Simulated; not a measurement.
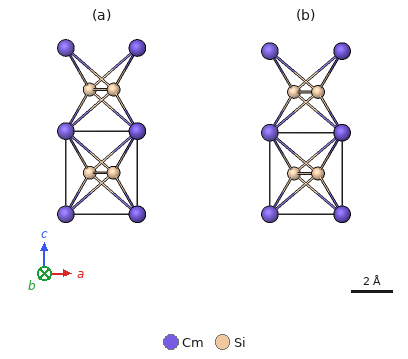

The structure of solid CmSi₂ (built on the AlB2 type) (coarse preliminary run) before (left) and after (right) a relaxation, at one scale.

A ball-and-stick model of the cell of the calculation, repeated 1 × 1 × 2 with one cell outlined, seen along the b axis.

Case: volume 19.089 Å^3/atom.

Theory: DFT PBE, scalar-relativistic, plane waves, PAW.

Input
```yaml
crystal:
  lattice:
    - [4.0341933296, 0.0, 0.0]
    - [-2.0170966648, 3.4937139072, 0.0]
    - [0.0, 0.0, 4.0631423494]
  atoms:
    - { symbol: Cm, position: [0.0, 0.0, 0.0], spin: 7.2 }
    - { symbol: Si, position: [0.3333333333, 0.6666666667, 0.5] }
    - { symbol: Si, position: [0.6666666667, 0.3333333333, 0.5] }
basis:
  ecutwfc: 420
  ecutrho_ratio: 4
kpoints:
  mp_grid: { grid: [6, 6, 4] }
hamiltonian:
  xc: pbe
scf:
  occupations: { method: gaussian, width: 0.05 }
output:
  forces: true
  stress: true
  eigenvalues: true
  populations: true
magnetization:
  spin_polarized: true
relax:
  f_tol: 0.04
  max_steps: 40
  cell: { stress_tol: 0.4, fix: [volume] }
```

Run as
```bash
dft run input.yaml --threads 2 --pin off --max-ram 3072MiB --backend cpu --events-out ev --progress --plain --runs-dir out
```

> Summarise the run.

No atom moves by more than 0.005 Å relative to the cell. The drawn cell changes at constant volume: a = b 4.034 → 4.073 Å (+1.0 %), c 4.063 → 3.986 Å (−1.9 %). Among the contacts that change: Si2–Si3 2.329 → 2.352 Å, Cm1–Si2 3.091 → 3.083 Å. The space group stays P6/mmm (No. 191). After 2 accepted moves (3 points after the start) the energy has fallen by 2.3 meV per atom. All forces vanish by symmetry, so only the cell relaxes. The pressure goes from 0.58 to 0.13 GPa. The SCF was repeated once at an unchanged geometry on a basis and grid sized afresh for the cell, which shifted the energy by less than 0.05 meV per atom at most. The run may lie on a higher electronic state than the lowest, so the end point isn't shown to be the ground-state structure. Cost: 4.9 s on 2 threads of Intel(R) Xeon(R) Platinum 8559C (Emerald Rapids), with other jobs on the host, peak memory 0.43 GiB.

Limits of the set-up: the k-point mesh is coarse for a cell with partly filled bands.
